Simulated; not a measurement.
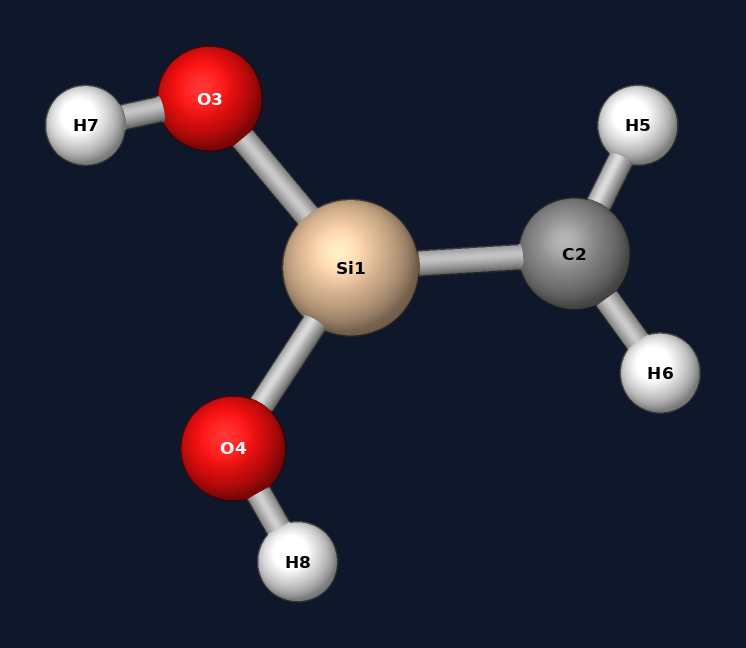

The questions are on Mulliken charges. The computed structure is the end point of a PBE0-D4/def2-TZVP optimisation. Level of theory: RKS PBE0-D4/def2-TZVP.

List the Mulliken charges.

```csv
atom,value (e)
Si1,0.64
C2,−0.60
O3,−0.50
O4,−0.51
H5,0.15
H6,0.14
H7,0.34
H8,0.34
```

Mulliken values depend strongly on the basis set and can even reverse the polarity of a bond.

Timing: the PBE0-D4/def2-TZVP vibrational analysis behind this (8 atoms in its input) took 39 s on 4 threads of Arm Neoverse V2. The host was shared, so the time is rough. The program was a development build.
